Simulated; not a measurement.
# Phonon-limited resistivity of Ir-Rh-Ir stack of (111) layers, part 2 of 3

The plan: relax Ir-Rh-Ir stack of (111) layers, check its phonons, and, if the lattice is stable, compute its Eliashberg function and ρ(T).

DFT PBEsol, scalar-relativistic, plane waves, PAW; PAW set soft_1.

So far. Step 4 (Tight relaxation): Little changed from the start: no atom moved by 0.005 Å and no cell edge by 0.1 %.

**5. Lattice stability: q 2×2×1, k 8×8×1**

Couplings are defined for a stable lattice alone, so phonons come first.

The input, input.yaml:

```yaml
crystal:
  lattice:
    - [2.6448755799, -2.8415e-06, 0.0]
    - [-1.3224353291, 2.2905308628, 0.0]
    - [0.0, 0.0, 32.5757230251]
  atoms:
    - { symbol: Ir, position: [0.0, 0.0, 0.1696018655] }
    - { symbol: Rh, position: [0.3333333333, 0.6666666667, 0.2361860086] }
    - { symbol: Ir, position: [0.6666666667, 0.3333333333, 0.3027701518] }
  periodic: [true, true, false]
kpoints:
  mp_grid: { grid: [8, 8, 1] }
hamiltonian:
  xc: pbesol
  pseudopotentials: { kind: paw, paw: { folder: soft_1 }, xc_functional: pbe }
scf:
  occupations: { method: methfessel_paxton, width: 0.2 }
output:
  eigenvalues: true
phonons:
  method: dfpt
  qmesh: [2, 2, 1]
  temperatures: { t_max: 1000, t_step: 50 }
  qpath:
    path:
      - [0.0, 0.0, 0.0]
      - [0.5, 0.0, 0.0]
      - [0.33333333, 0.33333333, 0.0]
      - [0.0, 0.0, 0.0]
    npoints: 10
```

Command:

```
> dft run input.yaml --threads 4 --pin off --max-ram 12288MiB --backend cpu --events-out ev --progress --plain --runs-dir out
```

Numbers of over 12 decimals in the logs are rounded to 6 here.

The program printed:

```text
Warning: crystal.symmetry: narrowed to the stabiliser of the run's FFT grids — unitary ops 12 → 6. A phonons.method: dfpt run fills in the rows of the dynamical matrix that it does not solve by its symmetry operations, which is exact only for operations that map its FFT grids onto themselves: filled in by any other, the frequencies could depend on the order in which like atoms are typed, or, by more than the grids' own error, on where the crystal sits among the grids' points. Excluded: 6 operations. The run can therefore solve more perturbations, solve them on more k-points, or both, and cost more. [rest of the remark cut]
[...]
Crystal: 3 atoms, lattice volume = 197.349 Å³
Basis set: ecut = 420 eV, 3955 PW (Γ), exchange–correlation on 36×36×450 points (8 copies of the dense FFT grid, shifted against one another)
Bands: 31, of which v1, the nominal top of the filled ones, is band 26 counted from 1 (25 counted from 0)
Symmetry: 12 space group operations
k-points: 10 of 64 (irreducible under 6 space group operations, time reversal used)
[...]
SCF iter   1: F=—  HF=-29939.288452 eV  |F-HF|=—  |Δ(HF+E_count)|=         —  Δρ=5.96e-2  dr2=1.23e1  ethr=3.10e-3  ⟨swp⟩=15.2  Hψ=5553  notcnv=0  defer=10
automatic band count: the SCF goes on with 36 bands, as 31 were too few: they end inside the smearing window of the response
[...]
SCF iter   2: F=—  HF=-29938.733688 eV  |F-HF|=—  |Δ(HF+E_count)|=   5.55e-1  S|Δr|=    0.00e0  Δρ=3.20e-2  dr2=7.20e0  ethr=3.10e-3  ⟨swp⟩=4.2  Hψ=1093  notcnv=0  defer=29
[...]
SCF iter  14: F=-29937.743240 eV  HF=-29937.743240 eV  |F-HF|=1.82e-11  |Δ(HF+E_count)|=   2.92e-9  S|Δr|=    0.00e0  Δρ=4.12e-8  dr2=1.89e-12  ethr=1.00e-12  ⟨swp⟩=28.8  Hψ=3666  notcnv=0
SCF 1 converged in 14 iterations: F = -29937.743240 eV  dr2 = 1.89e-12
[...]
phonons: the bands overlap, so this run is a metal and interpolates without the dipole-dipole term. If the crystal is really an insulator or semiconductor, its LO-TO splitting is missing
NSCF: frozen V_eff on 10 k-points
[...]
DFPT response loops at q = (0, 0, 0) (fractional): preconditioner auto → none (partly filled bands, converged f_vac=0.740); β = 0.50; Broyden in place of MSR1
[...]
SCF converged after 14 iterations
Stability not checked: this state was not tested for a lower state beside it, because cold or Methfessel-Paxton smearing, or corrected tetrahedra, fill the levels in a way that the test cannot read (fill_not_monotonic; see scf.lower_state_search)
Free energy (F): -29937.743240 eV
[...]
Internal energy: -29937.727946 eV  (E = F + TS)
E sigma→0 (E₀):  -29937.739416 eV
Entropy (-TS):   -0.015293 eV (-5.098 meV/atom)
Fermi energy:    -5.458130 eV
[...]
--- Band table (eV; the first three rows and the last of 10) ---
  k-point 0: bands = [... 22 lower, -8.5430, -6.6039, -6.6039, -6.5894, -5.5200, -5.5200, -5.1448, -4.7436, ... 6 higher]
  k-point 1: bands = [... 22 lower, -7.9905, -7.5636, -6.8836, -6.7478, -6.4991, -5.5586, -4.7571, -4.4053, ... 6 higher]
  k-point 2: bands = [... 22 lower, -7.2998, -7.1970, -6.4826, -6.2644, -6.0278, -5.6811, -4.7608, -2.9783, ... 6 higher]
  k-point 9: bands = [... 22 lower, -7.1695, -6.4370, -5.4303, -5.3549, -4.9742, 0.3646, 1.1029, 1.7744, ... 6 higher]
  ° read free of the cell's end (the report's vacuum.weakly_bound_levels)
  °? not known for the slab's own: over its row's bound_up_to_ev there, or no deeper under its free states than its continued_xc_part_ev in size
--- Phonons (Γ-DFPT): 6 representative perturbations + reference (Σ response iterations 35) ---
  ASR residual: 9.053e-5 → 0.000e0 eV/Å²; symmetrization residual: 1.015e-4 eV/Å²
  The last average, over the group as it would stand without the narrowing to the FFT grids, took up to 1.601e-5 eV/Å² of the zone centre's force constants
  ASR residual per site (eV/Å²): 2.20e-5 9.05e-5 1.02e-5
  Γ frequencies (cm⁻¹): 0.00 0.00 0.00 58.88 58.88 119.33 139.45 139.45 247.12
--- Phonons (arbitrary-q DFPT): 2 irreducible q on the 2×2×1 mesh ---
  q = [0.0000, 0.0000, 0.0000] (star 1, of the zone-centre solve; hermiticity 5.57e-6, symmetrization 2.78e-6, taken by the last average 8.78e-7): -0.00 0.00 0.00 58.88 58.88 119.33 139.45 139.45 247.12
  q = [0.0000, -0.5000, 0.0000] (star 3, 9 solved perturbations in 267 linear systems a pass and spin channel, the states on 34 of 64 k-point pairs; hermiticity 3.02e-6, symmetrization 1.45e-6, taken by the last average 1.34e-6): 98.73 118.61 121.31 124.47 156.29 177.10 183.84 206.64 270.93
  sum rule: each row above includes the acoustic sum rule's correction from the zone centre's row sums; it moved no ω² by more than (0.49 cm⁻¹)²
  mesh force constants: q→R imaginary residual 1.15e-17; ASR residual 9.053e-5 → 0.000e0 eV/Å²; symmetrization residual 1.776e-14 eV/Å²
  interpolated dispersion: 31 rows × 9 modes
  density of states and harmonic sums: on the 28×28×1 q-mesh, interpolated from the force constants of a 2×2×1 supercell (no non-analytic term)
  largest difference from the sums on the solved wave vectors: F 1.46e-1 eV, S 2.11e-4 and C_V 6.43e-5 eV/K
  zero-point energy: 0.082941 eV/cell   skipped modes (ω ≤ 0): 3   left out of the sums: 4.25e-4 of the cell's modes: C_V's classical limit lies that fraction below 3 k_B per atom; for a crystal, a wire or a layer, F and S can be off by more, and a phonons.interpolated_qmesh denser along its periods is the remedy for the sampling
```

Elapsed: 1.9 min, on 4 threads of Arm Neoverse V2, shared host; peak memory 1 GiB; 7.3 min of CPU time.

This step gave:

```yaml
zero_point_energy: 0.08294 eV/cell
share_of_imaginary_modes_in_the_plain_interpolation_between_solved_wavevectors: 0
highest_frequency_solved_or_plainly_interpolated: 270.9 cm⁻¹
```

Solved on the 2×2×1 mesh alone; all other wavevectors are interpolated. Phonon branches along the path, in cm⁻¹:

| point | branch 1 | branch 2 | branch 3 | branch 4 | branch 5 | branch 6 | branch 7 | branch 8 | branch 9 |
| --- | --- | --- | --- | --- | --- | --- | --- | --- | --- |
| Γ | 0 | 0 | 0 | 59 | 59 | 119 | 140 | 140 | 247 |
| M | 99 | 119 | 121 | 124 | 156 | 177 | 184 | 207 | 271 |
| K | 111 | 111 | 134 | 166 | 166 | 166 | 196 | 239 | 239 |
| Γ | 0 | 0 | 0 | 59 | 59 | 119 | 140 | 140 | 247 |

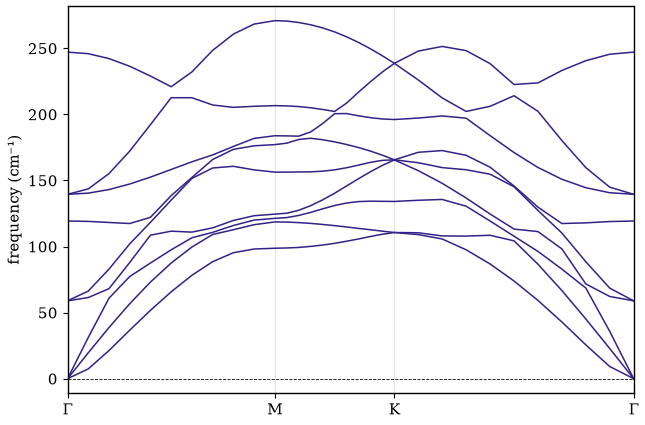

Phonon branches along the path.

Among the solved wavevectors the lowest mode, translations apart, is 58.9 cm⁻¹, so these are real on this k mesh.

**6. Electron–phonon run: q 2×2×1, k 8×8×1, scattering 12×12×1**

The cheapest meshes give a first estimate and the cost of a run.

Edit input.yaml of step 5 so:

```diff
@@ -30 +30,6 @@
     npoints: 10
+  electrical_resistivity:
+    mesh: [12, 12, 1]
+    temperatures: [20.0, 50.0, 77.0, 100.0, 150.0, 200.0, 300.0, 400.0, 600.0, 800.0]
+  superconductivity: { mesh: [12, 12, 1], eliashberg_equations: false }
+  electron_occupations: "off"
```

The program printed:

```text
[...]
Crystal: 3 atoms, lattice volume = 197.349 Å³
Basis set: ecut = 420 eV, 3955 PW (Γ), exchange–correlation on 36×36×450 points (8 copies of the dense FFT grid, shifted against one another)
Bands: 31, of which v1, the nominal top of the filled ones, is band 26 counted from 1 (25 counted from 0)
Symmetry: 12 space group operations
k-points: 10 of 64 (irreducible under 6 space group operations, time reversal used)
[...]
SCF iter   1: F=—  HF=-29939.288452 eV  |F-HF|=—  |Δ(HF+E_count)|=         —  Δρ=5.96e-2  dr2=1.23e1  ethr=3.10e-3  ⟨swp⟩=15.2  Hψ=5553  notcnv=0  defer=10
[...]
SCF iter  14: F=-29937.743240 eV  HF=-29937.743240 eV  |F-HF|=1.82e-11  |Δ(HF+E_count)|=   2.92e-9  S|Δr|=    0.00e0  Δρ=4.12e-8  dr2=1.89e-12  ethr=1.00e-12  ⟨swp⟩=28.8  Hψ=3666  notcnv=0
SCF 1 converged in 14 iterations: F = -29937.743240 eV  dr2 = 1.89e-12
[...]
Bands: 36, of which v1, the nominal top of the filled ones, is band 26 counted from 1 (25 counted from 0)
k-points: 10 of 64
SCF iter   1: F=—  HF=-29939.288452 eV  |F-HF|=—  |Δ(HF+E_count)|=         —  Δρ=5.96e-2  dr2=1.23e1  ethr=3.10e-3  ⟨swp⟩=15.2  Hψ=3167  notcnv=0  defer=10
[...]
SCF iter  14: F=-29937.743240 eV  HF=-29937.743240 eV  |F-HF|=1.13e-10  |Δ(HF+E_count)|=   2.92e-9  S|Δr|=    0.00e0  Δρ=4.07e-8  dr2=1.85e-12  ethr=1.00e-12  ⟨swp⟩=4.9  Hψ=1133  notcnv=0
SCF 2 converged in 14 iterations: F = -29937.743240 eV  dr2 = 1.85e-12
[...]
SCF converged after 14 iterations
[...]
Free energy (F): -29937.743240 eV
[...]
Internal energy: -29937.727946 eV  (E = F + TS)
E sigma→0 (E₀):  -29937.739416 eV
Entropy (-TS):   -0.015293 eV (-5.098 meV/atom)
Fermi energy:    -5.458130 eV
[...]
--- Band table (eV; the first three rows and the last of 10) ---
  k-point 0: bands = [... 22 lower, -8.5430, -6.6039, -6.6039, -6.5894, -5.5200, -5.5200, -5.1448, -4.7436, ... 6 higher]
  k-point 1: bands = [... 22 lower, -7.9905, -7.5636, -6.8836, -6.7478, -6.4991, -5.5586, -4.7571, -4.4053, ... 6 higher]
  k-point 2: bands = [... 22 lower, -7.2998, -7.1970, -6.4826, -6.2644, -6.0278, -5.6811, -4.7608, -2.9783, ... 6 higher]
  k-point 9: bands = [... 22 lower, -7.1695, -6.4370, -5.4303, -5.3549, -4.9742, 0.3646, 1.1029, 1.7744, ... 6 higher]
  ° read free of the cell's end (the report's vacuum.weakly_bound_levels)
[...]
ASR residual: 6.451e-5 → 0.000e0 eV/Å²; symmetrization residual: 9.737e-7 eV/Å²
[...]
ASR residual per site (eV/Å²): 2.02e-5 6.45e-5 2.02e-5
  Γ frequencies (cm⁻¹): 0.00 0.00 0.00 58.88 58.88 119.33 139.45 139.45 247.12
--- Phonons (arbitrary-q DFPT): 2 irreducible q on the 2×2×1 mesh ---
[...]
interpolated dispersion: 31 rows × 9 modes
[...]
--- Electrical resistivity: potentials and phonons of a 2×2×1 supercell ---
  scattering by harmonic phonons alone, with no dipole-dipole term; scattering by other electrons, impurities, surfaces and spin disorder is left out, and so is spin–orbit coupling
  the resistivity is that of a variational response, whose dependence on the energy is improved iteratively
  tensors lie in the sheet's plane, the Hall coefficient along its normal; that, the resistivity and the plasma energy are of the whole cell, vacuum included; the cell is 32.576 Å high
  at the Fermi level of each mesh (of a tensor half of its trace):
           mesh   spin    states/(eV spin)  plasma energy (eV)         λ      λ_tr    ħω_log (meV)
        12×12×1                     2.6678              4.3709    0.5768    0.7227          15.973
          6×6×1                     1.8966              4.0286    0.4819    0.6410          16.684
          3×3×1                    29.6831             16.7842    7.4481   10.5706          19.182
  resistivity on the deck's mesh, µΩ·cm:
     T (K)       trace/2  mesh converged            xx            yy            zz    lowest order   relaxation time
     20.00     4.4438e-2              no     4.4438e-2     4.4438e-2      0.0000e0       8.7128e-2         5.5525e-2
     50.00      1.9009e0              no      1.9009e0      1.9009e0      0.0000e0        2.5862e0          1.9698e0
     77.00      5.6543e0              no      5.6543e0      5.6543e0      0.0000e0        6.5990e0          5.6815e0
    100.00      9.2889e0              no      9.2889e0      9.2889e0      0.0000e0        1.0219e1          9.2174e0
    150.00      1.6896e1              no      1.6896e1      1.6896e1      0.0000e0        1.7810e1          1.6598e1
    200.00      2.3921e1              no      2.3921e1      2.3921e1      0.0000e0        2.5061e1          2.3423e1
    300.00      3.7167e1              no      3.7167e1      3.7167e1      0.0000e0        3.9104e1          3.6295e1
    400.00      4.9873e1              no      4.9873e1      4.9873e1      0.0000e0        5.2714e1          4.8636e1
    600.00      7.4322e1              no      7.4322e1      7.4322e1      0.0000e0        7.8931e1          7.2369e1
    800.00      9.7984e1              no      9.7984e1      9.7984e1      0.0000e0        1.0440e2          9.5383e1
  sheet resistance at 20 K: 0.1364 Ω
  mean free path at 20 K (of a tensor half of its trace): 4455 nm by what each carries, 3384 by the Fermi surface alone
  sheet resistance at 50 K: 5.835 Ω
[...]
sheet resistance at 77 K: 17.36 Ω
[...]
sheet resistance at 100 K: 28.51 Ω
[...]
sheet resistance at 150 K: 51.87 Ω
[...]
sheet resistance at 200 K: 73.43 Ω
[...]
sheet resistance at 300 K: 114.1 Ω
[...]
sheet resistance at 400 K: 153.1 Ω
[...]
sheet resistance at 600 K: 228.2 Ω
[...]
sheet resistance at 800 K: 300.8 Ω
[...]
the resistivity times a path that all electrons share, by the Fermi surface of the deck's mesh alone (half of the trace): 1.504e-15 Ω·m²
  not converged in the mesh (λ; λ_tr; the resistivity at 20 K by 27.51 %; the resistivity at 50 K by 7.40 %; the resistivity at 77 K by 5.91 %; the resistivity at 100 K by 12.92 %; the resistivity at 150 K by 19.95 %; the resistivity at 200 K by 23.94 %; the resistivity at 300 K by 26.48 %; the resistivity at 400 K by 28.07 %; the resistivity at 600 K by 29.12 %; the resistivity at 800 K by 30.13 %): between neighbou [...]
  vibrations of 4 cells: unjudged by the run; compare a larger repeat
  the changes of the potential over all sites missed a rigid shift's by 0.24 % (the site terms' by 0.01 %)
  between the force constants' wavevectors the phonons are obtained by Fourier interpolation alone: phonons.electron_occupations is off
--- Superconductivity: potentials and phonons of a 2×2×1 supercell ---
  pairing by harmonic phonons, in the closed forms alone; spin fluctuations are left out, and so is spin–orbit coupling
           mesh         λ    ħω_log (meV)  μ* declared at (meV)
        12×12×1    0.5768          15.973               18.067
          6×6×1    0.4819          16.684               18.804
          3×3×1    7.4481          19.182               21.404
  λ by the species' shares of the modes' patterns: Ir 0.4232, Rh 0.1537
  transition temperature on the deck's mesh (K), isotropic and anisotropic, restricted to the Fermi surface (FSR) and over the full bandwidth (FBW), and the last with the density of states resolved in a narrower window:
        μ*   McMillan   Allen–Dynes      iso. FSR      iso. FBW    aniso. FSR    aniso. FBW  narrow window
      0.08      4.653         4.789             -             -             -             -              -
      0.10      3.750         3.850             -             -             -             -              -
      0.12      2.938         3.010             -             -             -             -              -
      0.13      2.569         2.629             -             -             -             -              -
      0.14      2.225         2.275             -             -             -             -              -
      0.16      1.615         1.649             -             -             -             -              -
      0.20      0.718         0.731             -             -             -             -              -
  not judged without the Eliashberg equations: between neighbouring meshes, the two finest first, λ moves by 16.45 % and 1445.48 %
  vibrations of 4 cells: unjudged by the run; compare a larger repeat
[...]
```

It took 2.2 min on 4 threads; peak memory 1.6 GiB; 8.4 min of CPU time.

This step gave:

```yaml
cell_height: 32.58 Å
sheet_resistance_300k: 114.1 Ω/square, mean in the plane
resistivity_at_300_k: 37.17 μΩ cm, mean of the axes, of the whole cell with its vacuum
coupling_constant_lambda: 0.5768
density_of_states_at_the_fermi_level: 2.668 states/eV a spin and cell
log_mean_phonon_energy_omega_log: 15.97 meV
transport_coupling_constant_lambda_tr: 0.7227, 0.7227, 0 (xx, yy, zz)
drude_plasma_energy: 4.371, 4.371, 0 eV (xx, yy, zz), of the whole cell with its vacuum
second_moment_phonon_energy_omega: 18.07 meV
```

The Eliashberg function α²F has structure finer than the step of the table below, so its rows give means over 2 meV, whole bins alone (the curve runs from 0.131 to 33.5 meV). Peaks (meV: height): α²F 12.2: 0.453, 13.8: 0.824, 16.7: 0.310, 19.6: 0.960, 21.4: 0.280, 24.5: 0.482, 25.3: 0.57; α²F tr 12.2: 0.629, 13.8: 1.17, 16.7: 0.555, 19.6: 1.16, 21.4: 0.521, 24.5: 0.542, 25.3: 0.718.

Table of Eliashberg function α²F by phonon energy; means over each step:

| phonon energy (meV) | α²F | α²F tr |
| --- | --- | --- |
| 2 | 7.4e-4 | 5.1e-4 |
| 4 | 0.00304 | 0.00283 |
| 6 | 0.0107 | 0.0105 |
| 8 | 0.0400 | 0.0292 |
| 10 | 0.0955 | 0.0849 |
| 12 | 0.269 | 0.367 |
| 14 | 0.423 | 0.561 |
| 16 | 0.204 | 0.286 |
| 18 | 0.129 | 0.164 |
| 20 | 0.364 | 0.499 |
| 22 | 0.228 | 0.348 |
| 24 | 0.160 | 0.163 |
| 26 | 0.234 | 0.276 |
| 28 | 0.123 | 0.0917 |
| 30 | 0.0788 | 0.0908 |
| 32 | 0.0811 | 0.105 |

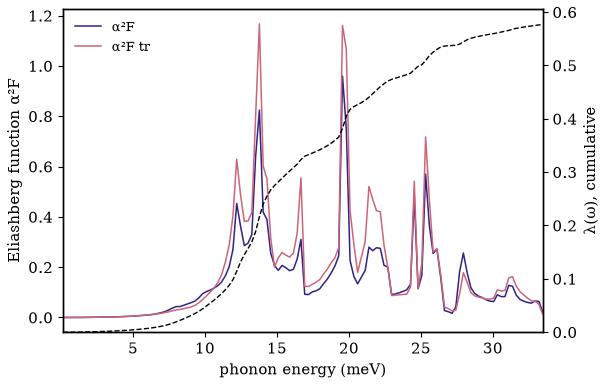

Eliashberg function α²F against phonon energy. The dashed line is the running λ.

Of the whole cell with its vacuum, so only the sheet resistance is a property of the layer; the means are those of the plane. Resistivity, by row:

| T (K) | ρ_xx (μΩ cm) | ρ_yy | ρ_zz | ρ by Ziman's lowest order, mean | ρ by relaxation times, mean | within 2 % of the coarser mesh |
| --- | --- | --- | --- | --- | --- | --- |
| 20 | 0.04444 | 0.04444 | - | 0.08713 | 0.05552 | no |
| 50 | 1.901 | 1.901 | - | 2.586 | 1.97 | no |
| 77 | 5.654 | 5.654 | - | 6.599 | 5.682 | no |
| 100 | 9.289 | 9.289 | - | 10.22 | 9.217 | no |
| 150 | 16.9 | 16.9 | - | 17.81 | 16.6 | no |
| 200 | 23.92 | 23.92 | - | 25.06 | 23.42 | no |
| 300 | 37.17 | 37.17 | - | 39.1 | 36.3 | no |
| 400 | 49.87 | 49.87 | - | 52.71 | 48.64 | no |
| 600 | 74.32 | 74.32 | - | 78.93 | 72.37 | no |
| 800 | 97.98 | 97.98 | - | 104.4 | 95.38 | no |

By its own test the run is not converged in the mesh. λ = 0.577 and 114 Ω per square at 300 K. The run's own test puts 26 % between its two finest meshes on the component of the resistivity at 300 K that moves most, so it is not converged. By the run's own test λ moves by 16 % between its two finest scattering meshes.

**7. Electron–phonon run: q 3×3×1, k 9×9×1, scattering 18×18×1**

The next rung changes the q mesh, which sets the reach of the force constants and couplings; the k mesh of the density and its response; the scattering mesh, which samples the Fermi surface; the phonon self-energy between the q points, now taken in.

input.yaml, the sections that differ from step 6:

```yaml
kpoints:
  mp_grid: { grid: [9, 9, 1] }
phonons:
  method: dfpt
  qmesh: [3, 3, 1]
  temperatures: { t_max: 1000, t_step: 50 }
  qpath:
    path:
      - [0.0, 0.0, 0.0]
      - [0.5, 0.0, 0.0]
      - [0.33333333, 0.33333333, 0.0]
      - [0.0, 0.0, 0.0]
    npoints: 10
  electrical_resistivity:
    mesh: [18, 18, 1]
    temperatures: [20.0, 50.0, 77.0, 100.0, 150.0, 200.0, 300.0, 400.0, 600.0, 800.0]
  superconductivity: { mesh: [18, 18, 1] }
# crystal, hamiltonian, scf, output: as in step 6
```

The program printed:

```text
[...]
Crystal: 3 atoms, lattice volume = 197.349 Å³
Basis set: ecut = 420 eV, 3955 PW (Γ), exchange–correlation on 36×36×450 points (8 copies of the dense FFT grid, shifted against one another)
Bands: 31, of which v1, the nominal top of the filled ones, is band 26 counted from 1 (25 counted from 0)
Symmetry: 12 space group operations
[...]
gaps at the Fermi level over the full bandwidth under μ* = 0.1, 0.848 K: 0.257 to 0.857 meV
[...]
not converged in the mesh (λ, the transition temperature): between neighbouring meshes, the two finest first, λ moves by 23.17 % and the anisotropic transition temperature over the full bandwidth at μ* = 0.13 by 66.20 %; converged means that the two finest part by at most 2.00 % and 5.00 %
  vibrations of 9 cells: unjudged by the run; compare a larger repeat
[...]
[key lines of the parts left out:]
SCF converged after 15 iterations
Free energy (F): -29937.689047 eV
Fermi energy:    -5.427940 eV
```

The job ended after 5.8 min (4 threads; peak memory 2.6 GiB).

This step gave:

* zero point energy: 0.08149 eV/cell
* highest frequency, solved or plainly interpolated: 273.7 cm⁻¹
* sheet resistance 300K: 113.4 Ω/square, mean in the plane
* resistivity at 300 K: 36.95 μΩ cm, mean of the axes, of the whole cell with its vacuum
* coupling constant λ: 0.5601
* density of states at the Fermi level: 2.575 states/eV a spin and cell
* log mean phonon energy ħω_log: 16.15 meV
* transport coupling constant λ_tr: 0.6673, 0.6673, 0 (xx, yy, zz)
* Drude plasma energy: 4.394, 4.394, 0 eV (xx, yy, zz), of the whole cell with its vacuum
* second-moment phonon energy ħω₂: 18.2 meV

The run reports squared frequencies that differ by up to 31 % between the solve mesh and the fine mesh. By its own test the run is not converged in the mesh. λ = 0.560 and 113 Ω per square at 300 K, against 0.577 and 114 in the run with q 2×2×1, k 8×8×1, scattering 12×12×1 (-2.9 % and -0.6 %). By the run's own test λ moves by 23 % between its two finest scattering meshes.

(Continued in part 3 of 3.)

[Logs are printed without paths, hosts, clocks, repeated set-up lines and the standing remarks that a program may print on its own settings, such as how far it seeks lower states.]

[Hosts, paths, dates, database ids (printed as entryN), source tags and the programs' standing remarks are cut or masked in the printed files.]
